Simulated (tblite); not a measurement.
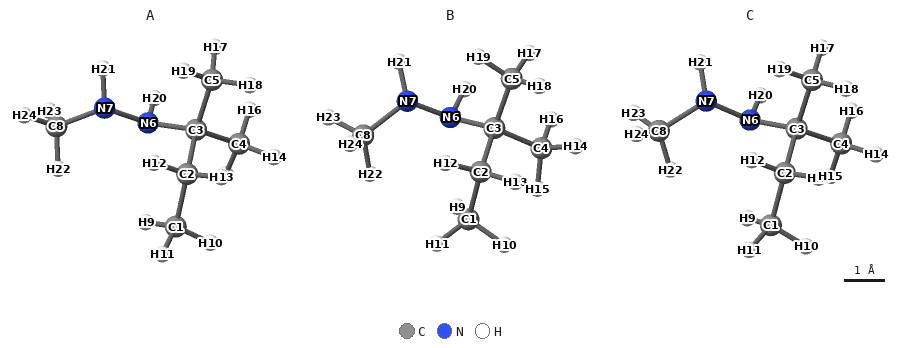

3 geometries from one relaxation of C6H16N2, in shuffled order. Style: ball-and-stick. Shown face on.

The calculation used GFN2-xTB geometry optimisation, gas phase (tblite 0.8.0). 

Order the frames from highest to lowest energy.

Answer. B, C, A. They are steps 0, 36, 96, at +0.882 eV, +0.116 eV relative to the last. After 96 geometry steps the energy has fallen by 0.882 eV. The largest move after the best rigid fit is that of H24, 1.23 Å. Largest moves by element: H 1.23 Å, C 0.46 Å, N 0.30 Å. Among the contacts that change: C1–H11 1.125 → 1.088 Å, C1–H10 1.123 → 1.087 Å, N6–N7 1.380 → 1.414 Å, C3–C5 1.508 → 1.540 Å. Bond angles that change, for instance: C1–C2–C3 105.9° → 113.6°, N7–C8–H22 115.0° → 108.1°, C2–C3–C4 105.3° → 111.6°. Groups turn about N7–C8 by about 45°, N6–N7 by about 35°, C1–C2 by about 30°.

Cost: the GFN2-xTB geometry optimisation behind this (24 atoms in its input) took 0.73 s of wall time on one thread of Intel Xeon Platinum 8375C, with a peak memory of 0.18 GiB. The host was shared with other jobs, which can slow a run.
